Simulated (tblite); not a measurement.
## Run report: Al2InAs3, single-point calculation

Al2InAs3 (Imm2, 6 atoms in the cell), computed with GFN1-xTB tight binding on a periodic cluster of cells at the zone centre (tblite 0.8.0).

The structure was built on a prototype by a generator; it need not be a known phase. The run did not end well. The geometry comes from this level: r2SCAN.

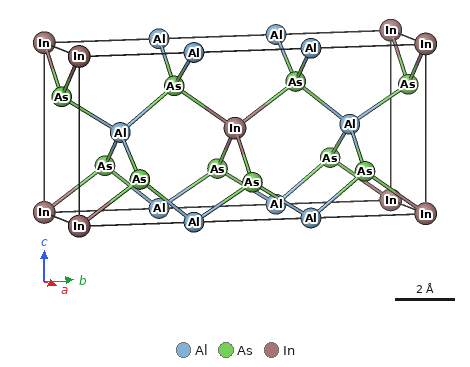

The input geometry (ball-and-stick view of the cell 2 times as large as that of the calculation, set on its symmetry axes, seen slightly off an axis). An atom can appear more than once, as a periodic image. Near neighbours in the periodic cell (some may lie outside the picture): Al has 4 As at 2.45 to 2.47 Å; As has 3 Al at 2.46 to 2.47 Å and 1 In at 2.64 Å; In has 4 As at 2.62 to 2.64 Å; As has 2 Al at 2.45 Å and 2 In at 2.62 Å.

## What the run reported

```tsv
quantity	value
outcome	ended with an error
space group (tolerance 0.01 Å)	Imm2 (44)
hardware	1 thread of Arm Neoverse V1, 24 GiB of memory available, shared host
wall time	1.5 s
peak memory	0.11 GiB
```

The run ended with an error.

## Input
```python
import json
from ase import Atoms
from ase.build import make_supercell
from ase.units import Bohr, GPa, Hartree
from tblite.interface import Calculator

atoms = Atoms(['Al', 'As', 'Al', 'As', 'In', 'As'],
              cell=[[-2.05348908, 6.1635012, 2.91008528], [2.05348908, -6.1635012, 2.91008528], [2.05348908, 6.1635012, -2.91008528]],
              scaled_positions=[[0.668786951, 0.999950114, 0.668836837], [0.438420196, 0.263207361, 0.175212835], [0.331113277, -4.9886e-05, 0.331163163], [0.087994527, 0.263207361, 0.824787165], [0.001085256, 0.001085256, 0.0], [0.722599793, 0.222599793, 0.5]],
              pbc=True)
cluster = make_supercell(atoms, [[0, 2, 2], [1, 0, 1], [2, 2, 0]])
calc = Calculator('GFN1-xTB', cluster.numbers, cluster.positions / Bohr, lattice=cluster.cell[:] / Bohr, periodic=cluster.pbc)
calc.set('temperature', 0.02 / Hartree)
calc.set('max-iter', 150)
res = calc.singlepoint()
levels = res.get('orbital-energies') * Hartree
nv = round(res.get('orbital-occupations').sum() / 2)
cells = len(cluster) // len(atoms)
out = {'energy_per_cell': res.get('energy') * Hartree / cells, 'homo': levels[nv - 1], 'lumo': levels[nv],
       'stress': (-res.get('virial') * Hartree / cluster.get_volume() / GPa).tolist(), 'charges': res.get('charges')[:len(atoms)].tolist(), 'electrons': 2 * nv / cells}
json.dump(out, open('results.json', 'w'))
for key, value in out.items():
    print(key, value)
```

Run as:
```bash
python run.py
```

## What the program printed
```
------------------------------------------------------------
  cycle        total energy    energy error   density error
------------------------------------------------------------
      1    -0.8314405630741E-01   0.0000000E+00   7.9825499E+00
------------------------------------------------------------

tblite.exceptions.TBLiteRuntimeError: (sygvd) failed to solve eigenvalue problem. info=257
```
